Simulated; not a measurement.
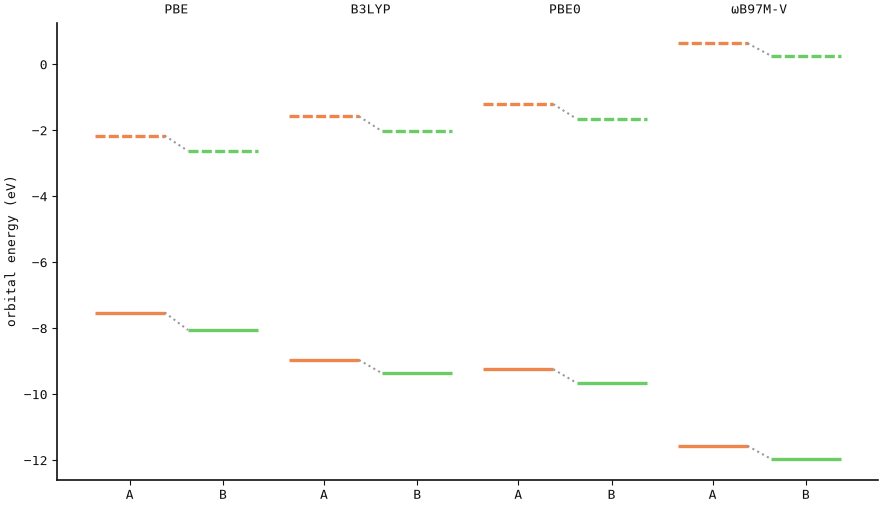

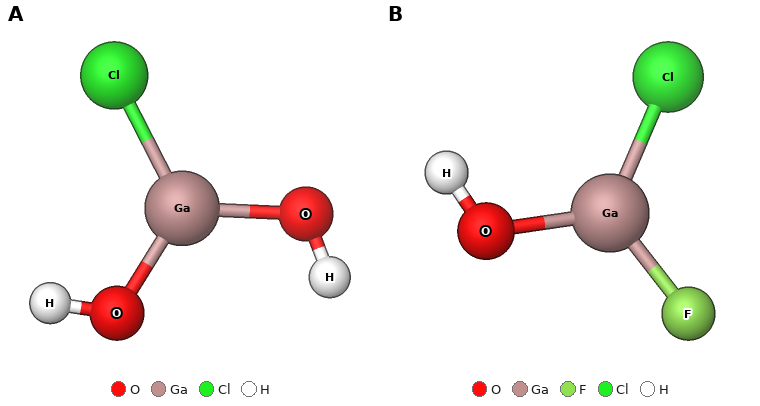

One change: A, GaH₂O₂Cl (SMILES [OH][Ga]([OH])[Cl]), becomes B, GaHOClF (SMILES [OH][Ga]([F])[Cl]). OH on Ga is replaced by F. HOMO (solid) and LUMO (dashed) computed in def2-TZVPP at PBE0-D4/def2-TZVP geometries, both minima by their frequencies, gas phase. Empty levels above zero depend strongly on the basis.

What does the change do to HOMO and LUMO?

PBE: the HOMO falls by 0.53 eV, the LUMO falls by 0.46 eV, and the separation goes from 5.36 to 5.43 eV. B3LYP: the HOMO falls by 0.41 eV, the LUMO falls by 0.46 eV, and the separation goes from 7.38 to 7.34 eV. PBE0: the HOMO falls by 0.42 eV, the LUMO falls by 0.45 eV, and the separation goes from 8.04 to 8.01 eV. ωB97M-V: the HOMO falls by 0.39 eV, the LUMO falls by 0.38 eV, and the separation goes from 12.21 to 12.22 eV.

Do the functionals agree on the effect?

They agree on the direction for both levels; the HOMO shift lies between −0.53 and −0.39 eV and the LUMO shift between −0.46 and −0.38 eV, while the separations themselves differ by up to 6.8 eV between functionals.
